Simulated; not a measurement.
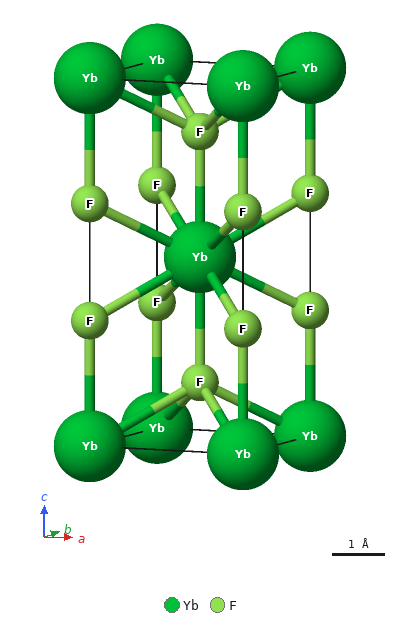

Figure 1. The starting structure (ball-and-stick view of the cell 2 times as large as that of the calculation, set on its symmetry axes, seen slightly off an axis).

Geometry relaxation, with input and output: YbF$_{2}$ (part 1 of 2)

System: YbF$_{2}$ (3 atoms in the cell).
Method: DFT PBE, scalar-relativistic, plane waves, PAW, no spin polarisation.

The structure was made by a generator, so it may or may not be a known phase.

## Input
```yaml
crystal:
  lattice:
    - [-1.6363070244, 1.6363070244, 3.6267538382]
    - [1.6363070244, -1.6363070244, 3.6267538382]
    - [1.6363070244, 1.6363070244, -3.6267538382]
  atoms:
    - { symbol: Yb, position: [0.0, 0.0, 0.0] }
    - { symbol: F, position: [0.3407530957, 0.3407530957, 0.0] }
    - { symbol: F, position: [0.6592469043, 0.6592469043, 0.0] }
basis:
  ecutwfc: 420
kpoints:
  mp_grid: { grid: [20, 20, 20] }
hamiltonian:
  xc: pbe
scf:
  occupations: { method: fermi_dirac, width: 0.15 }
output:
  forces: true
  stress: true
  eigenvalues: true
relax:
  adjacent_minimum: "off"
  f_tol: 0.001
  max_steps: 60
  cell: { stress_tol: 0.01 }
```

Run as:
```bash
dft run input.yaml --threads 1 --pin off --max-ram 2560MiB --backend cpu --events-out ev --progress --plain --runs-dir out
```

## Output
```
Engine: dft, x86_64-unknown-linux-gnu
Pseudopotentials: kind: paw
Pseudopotential: Yb, paw, valence charge 24, recommended cutoff 420 eV (normal), Yb.paw
Pseudopotential: F, paw, valence charge 7, recommended cutoff 420 eV (normal), F.paw
Functional definition: PBE
  parameter kappa = 0.804
  parameter beta = 0.06672455060314922
  exchange = pbe_x(kappa = kappa, mu = beta*pi^2/3)
  correlation = pbe_c(beta = beta)
Crystal: 3 atoms, lattice volume = 38.843 Å³
Basis set: ecut = 420 eV, 769 PW (Γ), exchange–correlation on 60×60×60 points (8 copies of the dense FFT grid, shifted against one another)
Bands: 23, of which v1, the nominal top of the filled ones, is band 19 counted from 1 (18 counted from 0)
Symmetry: 16 space group operations
Space group: I4/mmm (ITA 139), of the structure as read, at distance tolerance 3.4e-5 Å
k-points: 641 of 8000
Non-local potential: Yb, projectors of the file, l = 0: 3, l = 1: 2, l = 2: 2, l = 3: 3
Non-local potential: F, projectors of the file, l = 0: 2, l = 1: 2, l = 2: 1
PAW form: soft (Blöchl's): semilocal exchange-correlation on the pseudo side does not see the compensation charge
PAW one-centre angular grid: Yb, 590 points (default); XC on 64 Gauss nodes
PAW one-centre angular grid: F, 110 points (default); XC on 64 Gauss nodes
Initial density: superposition of atomic densities (neutral atoms: chi_scale 0, normalization atom), corrected by the library's trained network
Initial wavefunctions: pseudopotential atomic-orbital guess
Functional: x = pbe(κ = 0.804, μ = 0.2195149727645171), c = pbe(β = 0.06672455060314922)
SCF iter   1: F=—  HF=-15416.210169 eV  |F-HF|=—  |Δ(HF+E_count)|=         —  Δρ=2.75e-3  dr2=2.20e-3  ethr=1.77e-3  ⟨swp⟩=5.0  Hψ=66548  notcnv=0
preconditioner: auto → LDOS  [metal: Δε(μ)=0.015 eV  Ē_g=13.261 eV  σ=0.150 eV  W_gap=0.03  n_scr=14 (ndim 8)  ℏωp=35.7 eV  f_vac=0.034  D(μ)=0.91/eV (n_scr^D=2)  β→1.0]
SCF iter   2: F=—  HF=-15416.197908 eV  |F-HF|=—  |Δ(HF+E_count)|=   1.23e-2  Δρ=2.27e-3  dr2=1.26e-3  ethr=5.79e-6  ⟨swp⟩=3.3  Hψ=39673  notcnv=0
SCF iter   3: F=—  HF=-15416.197768 eV  |F-HF|=—  |Δ(HF+E_count)|=   1.39e-4  Δρ=1.05e-3  dr2=2.41e-4  ethr=3.32e-6  ⟨swp⟩=2.0  Hψ=26022  notcnv=0
SCF iter   4: F=—  HF=-15416.197779 eV  |F-HF|=—  |Δ(HF+E_count)|=   1.06e-5  Δρ=1.29e-3  dr2=4.95e-4  ethr=6.33e-7  ⟨swp⟩=2.4  Hψ=27119  notcnv=0
SCF iter   5: F=—  HF=-15416.197693 eV  |F-HF|=—  |Δ(HF+E_count)|=   8.60e-5  Δρ=5.66e-4  dr2=7.95e-5  ethr=6.33e-7  ⟨swp⟩=2.6  Hψ=24803  notcnv=0
SCF iter   6: F=—  HF=-15416.197683 eV  |F-HF|=—  |Δ(HF+E_count)|=   1.01e-5  Δρ=1.71e-4  dr2=9.12e-6  ethr=2.09e-7  ⟨swp⟩=2.0  Hψ=18628  notcnv=0
SCF iter   7: F=—  HF=-15416.197683 eV  |F-HF|=—  |Δ(HF+E_count)|=   6.80e-7  Δρ=2.71e-5  dr2=1.84e-7  ethr=2.40e-8  ⟨swp⟩=2.3  Hψ=26354  notcnv=0
SCF iter   8: F=-15416.197684 eV  HF=-15416.197684 eV  |F-HF|=6.18e-9  |Δ(HF+E_count)|=   3.31e-8  Δρ=4.88e-6  dr2=6.51e-9  ethr=2.63e-10  ⟨swp⟩=7.6  Hψ=88772  notcnv=0
SCF 1 converged in 8 iterations: F = -15416.197684 eV  dr2 = 6.51e-9
  greatest PAW one-centre occupation: 0.996 electrons in one spin orbital (limit 2), on the Yb atom at site 0 (counted from 0), in its partial waves of l = 0
relax step   1: F+E_penalty+E_count = -15416.19768351 eV  Δ(F+E_penalty+E_count) = +0.000e0 eV  max|allowed force component| = 6.950e-3 eV/Å  Δτ_max = 0.0000 Å  P = -0.140 GPa  Ω = 38.843 Å³  (8 SCF iters, dr2 threshold 1.00e-7 eV, accepted)
Crystal: 3 atoms, lattice volume = 38.781 Å³
Initial density: handed on by an earlier stage of this run
Initial wavefunctions: those handed on with the density
iter 1 solved again at ethr=5.77e-8 eV; its pass at ethr=3.10e-3 eV (dr2=2.19e-5 eV) is discarded
SCF iter   1: F=—  HF=-15416.198019 eV  |F-HF|=—  |Δ(HF+E_count)|=         —  Δρ=1.88e-4  dr2=1.23e-5  ethr=5.77e-8  ⟨swp⟩=3.1  Hψ=89577  notcnv=0
preconditioner: auto → LDOS  [metal: Δε(μ)=0.004 eV  Ē_g=13.284 eV  σ=0.150 eV  W_gap=0.01  n_scr=14 (ndim 8)  ℏωp=35.8 eV  f_vac=0.030  D(μ)=0.86/eV (n_scr^D=2)  β→1.0]
SCF iter   2: F=—  HF=-15416.198025 eV  |F-HF|=—  |Δ(HF+E_count)|=   6.04e-6  Δρ=2.10e-4  dr2=1.19e-5  ethr=3.23e-8  ⟨swp⟩=2.0  Hψ=26921  notcnv=0
SCF iter   3: F=—  HF=-15416.198024 eV  |F-HF|=—  |Δ(HF+E_count)|=   1.84e-6  Δρ=1.68e-4  dr2=7.94e-6  ethr=3.12e-8  ⟨swp⟩=2.0  Hψ=26329  notcnv=0
SCF iter   4: F=—  HF=-15416.198022 eV  |F-HF|=—  |Δ(HF+E_count)|=   1.54e-6  Δρ=5.44e-5  dr2=6.98e-7  ethr=2.09e-8  ⟨swp⟩=2.0  Hψ=19266  notcnv=0
SCF iter   5: F=-15416.198022 eV  HF=-15416.198022 eV  |F-HF|=7.84e-8  |Δ(HF+E_count)|=   2.01e-7  Δρ=1.42e-5  dr2=6.02e-8  ethr=7.89e-10  ⟨swp⟩=7.3  Hψ=81100  notcnv=0
SCF 2 converged in 5 iterations: F = -15416.198022 eV  dr2 = 6.02e-8
relax step   2: F+E_penalty+E_count = -15416.19802181 eV  Δ(F+E_penalty+E_count) = -3.383e-4 eV  max|allowed force component| = 8.860e-3 eV/Å  Δτ_max = 0.0008 Å  P = +0.028 GPa  Ω = 38.781 Å³  energy of the carried Pulay correction = +2.600e-4 eV  (5 SCF iters, dr2 threshold 3.00e-7 eV, accepted)
Crystal: 3 atoms, lattice volume = 38.793 Å³
iter 1 solved again at ethr=4.75e-8 eV; its pass at ethr=3.10e-3 eV (dr2=1.81e-5 eV) is discarded
SCF iter   1: F=—  HF=-15416.197997 eV  |F-HF|=—  |Δ(HF+E_count)|=         —  Δρ=1.65e-4  dr2=1.47e-5  ethr=4.75e-8  ⟨swp⟩=3.3  Hψ=90087  notcnv=0
preconditioner: auto → LDOS  [metal: Δε(μ)=0.002 eV  Ē_g=13.282 eV  σ=0.150 eV  W_gap=0.00  n_scr=14 (ndim 8)  ℏωp=35.8 eV  f_vac=0.030  D(μ)=0.86/eV (n_scr^D=2)  β→1.0]
SCF iter   2: F=—  HF=-15416.198002 eV  |F-HF|=—  |Δ(HF+E_count)|=   5.09e-6  Δρ=1.50e-4  dr2=7.13e-6  ethr=3.88e-8  ⟨swp⟩=2.1  Hψ=25013  notcnv=0
SCF iter   3: F=—  HF=-15416.198000 eV  |F-HF|=—  |Δ(HF+E_count)|=   2.02e-6  Δρ=1.60e-4  dr2=6.88e-6  ethr=1.88e-8  ⟨swp⟩=2.4  Hψ=26983  notcnv=0
SCF iter   4: F=—  HF=-15416.197998 eV  |F-HF|=—  |Δ(HF+E_count)|=   1.58e-6  Δρ=6.45e-5  dr2=1.07e-6  ethr=1.81e-8  ⟨swp⟩=2.0  Hψ=19296  notcnv=0
SCF iter   5: F=—  HF=-15416.197998 eV  |F-HF|=—  |Δ(HF+E_count)|=   3.02e-7  Δρ=1.36e-5  dr2=5.11e-8  ethr=2.81e-9  ⟨swp⟩=2.1  Hψ=25324  notcnv=0
SCF iter   6: F=-15416.197998 eV  HF=-15416.197998 eV  |F-HF|=2.27e-10  |Δ(HF+E_count)|=   7.30e-9  Δρ=1.27e-6  dr2=2.67e-10  ethr=2.29e-11  ⟨swp⟩=4.3  Hψ=78397  notcnv=0
SCF 3 converged in 6 iterations: F = -15416.197998 eV  dr2 = 2.67e-10
relax step   3: F+E_penalty+E_count = -15416.19799768 eV  Δ(F+E_penalty+E_count) = +2.413e-5 eV  max|allowed force component| = 2.140e-3 eV/Å  Δτ_max = 0.0010 Å  P = +0.024 GPa  Ω = 38.793 Å³  energy of the carried Pulay correction = +2.123e-4 eV  (6 SCF iters, dr2 threshold 8.72e-9 eV, accepted)
Crystal: 3 atoms, lattice volume = 38.808 Å³
iter 1 solved again at ethr=9.74e-9 eV; its pass at ethr=3.10e-3 eV (dr2=3.70e-6 eV) is discarded
SCF iter   1: F=—  HF=-15416.197927 eV  |F-HF|=—  |Δ(HF+E_count)|=         —  Δρ=6.80e-5  dr2=2.34e-6  ethr=9.74e-9  ⟨swp⟩=3.4  Hψ=90957  notcnv=0
preconditioner: auto → LDOS  [metal: Δε(μ)=0.001 eV  Ē_g=13.279 eV  σ=0.150 eV  W_gap=0.00  n_scr=14 (ndim 8)  ℏωp=35.8 eV  f_vac=0.030  D(μ)=0.86/eV (n_scr^D=2)  β→1.0]
SCF iter   2: F=—  HF=-15416.197934 eV  |F-HF|=—  |Δ(HF+E_count)|=   7.31e-6  Δρ=9.86e-5  dr2=2.79e-6  ethr=6.17e-9  ⟨swp⟩=2.3  Hψ=27347  notcnv=0
SCF iter   3: F=—  HF=-15416.197935 eV  |F-HF|=—  |Δ(HF+E_count)|=   1.81e-7  Δρ=1.16e-4  dr2=3.74e-6  ethr=6.17e-9  ⟨swp⟩=2.7  Hψ=27659  notcnv=0
SCF iter   4: F=—  HF=-15416.197934 eV  |F-HF|=—  |Δ(HF+E_count)|=   7.92e-7  Δρ=4.93e-5  dr2=6.66e-7  ethr=6.17e-9  ⟨swp⟩=2.0  Hψ=20466  notcnv=0
SCF iter   5: F=—  HF=-15416.197934 eV  |F-HF|=—  |Δ(HF+E_count)|=   1.70e-7  Δρ=1.13e-5  dr2=3.64e-8  ethr=1.75e-9  ⟨swp⟩=2.0  Hψ=21485  notcnv=0
SCF iter   6: F=-15416.197934 eV  HF=-15416.197934 eV  |F-HF|=2.34e-9  |Δ(HF+E_count)|=   7.01e-9  Δρ=2.33e-6  dr2=1.54e-9  ethr=6.58e-12  ⟨swp⟩=4.8  Hψ=81037  notcnv=0
SCF 4 converged in 6 iterations: F = -15416.197934 eV  dr2 = 1.54e-9
relax step   4: F+E_penalty+E_count = -15416.19793359 eV  Δ(F+E_penalty+E_count) = +6.409e-5 eV  max|allowed force component| = 7.351e-4 eV/Å  Δτ_max = 0.0003 Å  P = -0.001 GPa  Ω = 38.808 Å³  energy of the carried Pulay correction = +1.456e-4 eV  (6 SCF iters, dr2 threshold 2.50e-9 eV, accepted)
Initial wavefunctions: pseudopotential atomic-orbital guess (no wavefunctions were taken with the density)
iter 1 solved again at ethr=5.96e-8 eV; its pass at ethr=3.10e-3 eV (dr2=2.26e-5 eV) is discarded
SCF iter   1: F=—  HF=-15416.197774 eV  |F-HF|=—  |Δ(HF+E_count)|=         —  Δρ=2.24e-5  dr2=2.62e-8  ethr=5.96e-8  ⟨swp⟩=4.9  Hψ=126268  notcnv=0
SCF iter   2: F=—  HF=-15416.197781 eV  |F-HF|=—  |Δ(HF+E_count)|=   7.00e-6  Δρ=1.32e-5  dr2=3.83e-8  ethr=6.89e-11  ⟨swp⟩=3.3  Hψ=39985  notcnv=0
SCF iter   3: F=—  HF=-15416.197781 eV  |F-HF|=—  |Δ(HF+E_count)|=   1.66e-8  Δρ=1.66e-5  dr2=7.40e-8  ethr=6.89e-11  ⟨swp⟩=2.9  Hψ=28665  notcnv=0
SCF iter   4: F=—  HF=-15416.197781 eV  |F-HF|=—  |Δ(HF+E_count)|=   1.43e-8  Δρ=4.48e-6  dr2=4.89e-9  ethr=6.89e-11  ⟨swp⟩=2.0  Hψ=20250  notcnv=0
SCF iter   5: F=—  HF=-15416.197781 eV  |F-HF|=—  |Δ(HF+E_count)|=  5.15e-10  Δρ=2.29e-6  dr2=1.18e-9  ethr=1.29e-11  ⟨swp⟩=2.1  Hψ=24479  notcnv=0
SCF iter   6: F=—  HF=-15416.197781 eV  |F-HF|=—  |Δ(HF+E_count)|=  3.24e-10  Δρ=2.10e-7  dr2=1.06e-11  ethr=3.09e-12  ⟨swp⟩=2.0  Hψ=24625  notcnv=0
SCF iter   7: F=-15416.197781 eV  HF=-15416.197781 eV  |F-HF|=0.00e0  |Δ(HF+E_count)|=    0.00e0  Δρ=4.05e-8  dr2=4.21e-13  ethr=1.00e-12  ⟨swp⟩=6.2  Hψ=88899  notcnv=0
SCF 5 converged in 7 iterations: F = -15416.197781 eV  dr2 = 4.21e-13
relax step   5: F+E_penalty+E_count = -15416.19778114 eV  Δ(F+E_penalty+E_count) = +1.524e-4 eV  max|allowed force component| = 7.221e-4 eV/Å  Δτ_max = 0.0000 Å  P = -0.009 GPa  Ω = 38.808 Å³  stress off target by 1.12e-2 GPa  SCF on the basis re-selected at this cell (its energy is not comparable with the rows above)  (7 SCF iters)
basis re-selected at this cell: Δ(F+E_penalty+E_count) = +1.524e-4 eV, ΔP = -0.008 GPa vs the last step (what re-selecting the basis moved, of the pressure what is left beyond the Pulay correction that the steps carried, after the strain that the cell walked since its last selection, with what the two solves' SCF thresholds leave and, on support functions, any second-order correction that the steps lacked; it is no measure of the basis error at this ecutwfc). This SCF's stress stands 1.12e-2 GPa from its target on what of the cell is left free (relax.cell.stress_tol is 1.00e-2 GPa) and its largest allowed force component is 7.22e-4 eV/Å (relax.f_tol is 1.00e-3 eV/Å): not within both, so this SCF does not close the relaxation
Crystal: 3 atoms, lattice volume = 38.803 Å³
iter 1 solved again at ethr=3.88e-10 eV; its pass at ethr=3.10e-3 eV (dr2=1.47e-7 eV) is discarded
SCF iter   1: F=—  HF=-15416.197794 eV  |F-HF|=—  |Δ(HF+E_count)|=         —  Δρ=1.53e-5  dr2=4.05e-8  ethr=3.88e-10  ⟨swp⟩=3.4  Hψ=90062  notcnv=0
SCF iter   2: F=—  HF=-15416.197802 eV  |F-HF|=—  |Δ(HF+E_count)|=   8.01e-6  Δρ=2.97e-5  dr2=2.29e-7  ethr=1.07e-10  ⟨swp⟩=3.0  Hψ=32991  notcnv=0
SCF iter   3: F=—  HF=-15416.197802 eV  |F-HF|=—  |Δ(HF+E_count)|=   4.40e-8  Δρ=1.06e-5  dr2=2.57e-8  ethr=1.07e-10  ⟨swp⟩=3.0  Hψ=29910  notcnv=0
SCF iter   4: F=—  HF=-15416.197802 eV  |F-HF|=—  |Δ(HF+E_count)|=   2.12e-9  Δρ=3.15e-6  dr2=1.18e-9  ethr=6.77e-11  ⟨swp⟩=2.7  Hψ=27230  notcnv=0
SCF iter   5: F=—  HF=-15416.197802 eV  |F-HF|=—  |Δ(HF+E_count)|=   1.74e-9  Δρ=1.81e-6  dr2=6.02e-10  ethr=3.12e-12  ⟨swp⟩=2.2  Hψ=25375  notcnv=0
SCF iter   6: F=-15416.197802 eV  HF=-15416.197802 eV  |F-HF|=1.46e-11  |Δ(HF+E_count)|=  1.07e-10  Δρ=3.01e-7  dr2=2.17e-11  ethr=1.00e-12  ⟨swp⟩=5.3  Hψ=66763  notcnv=0
SCF 6 converged in 6 iterations: F = -15416.197802 eV  dr2 = 2.17e-11
relax step   6: F+E_penalty+E_count = -15416.19780243 eV  Δ(F+E_penalty+E_count) = -2.129e-5 eV  max|allowed force component| = 4.142e-4 eV/Å  Δτ_max = 0.0001 Å  P = -0.000 GPa  Ω = 38.803 Å³  energy of the carried Pulay correction = +2.111e-5 eV  (6 SCF iters, dr2 threshold 3.13e-10 eV, accepted)
iter 1 solved again at ethr=6.11e-8 eV; its pass at ethr=3.10e-3 eV (dr2=2.32e-5 eV) is discarded
```

The PBE cell relaxation behind this (3 atoms in its input) took 4.8 min (wall time) on one thread of Intel Xeon Platinum 8259CL (Skylake/Cascade Lake), with a peak memory of 0.87 GiB. The host was shared, and the program was a development build.
